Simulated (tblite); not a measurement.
## Relaxed scan of C4H8OSSi

- system: C4H8OSSi
- method: GFN2-xTB relaxed scan under a harmonic restraint, gas phase (tblite 0.8.0)

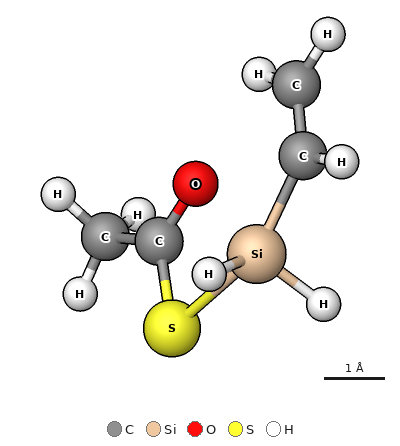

**Figure 1.** The structure as given in the input (ball-and-stick view, seen at a tilt). Bond lengths as drawn: C–C 1.32 to 1.49 Å, C–H 1.08 to 1.09 Å, C–O 1.23 Å, C–S 1.69 Å, C–Si 1.89 Å, H–Si 1.47 Å and S–Si 2.35 Å.

Input:
```
{"job": {"xc": "GFN2-xTB", "basis": "xTB", "coordinate": [["d", [2, 3], 1], ["d", [2, 6], -1]], "kind": "drive"}, "charge": 0, "multiplicity": 1}
C      2.532948     0.776956     0.287675
C      2.280632    -0.521704     0.287001
Si     0.658855    -1.493674     0.235472
O     -0.351719     0.617036     0.173799
C     -1.504978     0.180246     0.146786
C     -2.708241     1.063013     0.096567
S     -1.689862    -1.500193     0.167887
H      1.743439     1.506047     0.257432
H      3.542300     1.158951     0.318761
H      3.128572    -1.199006     0.318601
H      0.713502    -2.229920    -1.030074
H      0.637338    -2.232144     1.501163
H     -3.618413     0.472798     0.060770
H     -2.648293     1.706949    -0.780228
H     -2.720603     1.707494     0.974971
```

The first line tells a small driver script what to run in tblite; the rest is the geometry in Å.

Machine: 1 CPU thread, shared host.

Run as:
```bash
OMP_NUM_THREADS=1 python <driver script> task.json out
```

Log:
```
point  coordinate     E/eV
  0      0.154     -589.17213
  1      0.319     -589.20610
  2      0.479     -589.25285
  3      0.635     -589.29966
  4      0.790     -589.34055
  5      0.944     -589.37257
  6      1.097     -589.39318
  7      1.249     -589.39984
```

Key numbers:

```csv
quantity,value
outcome,converged
wall time,1.7 s
peak memory,0.19 GiB
```

Hardware: one thread of Arm Neoverse N1. The machine was shared with other jobs.
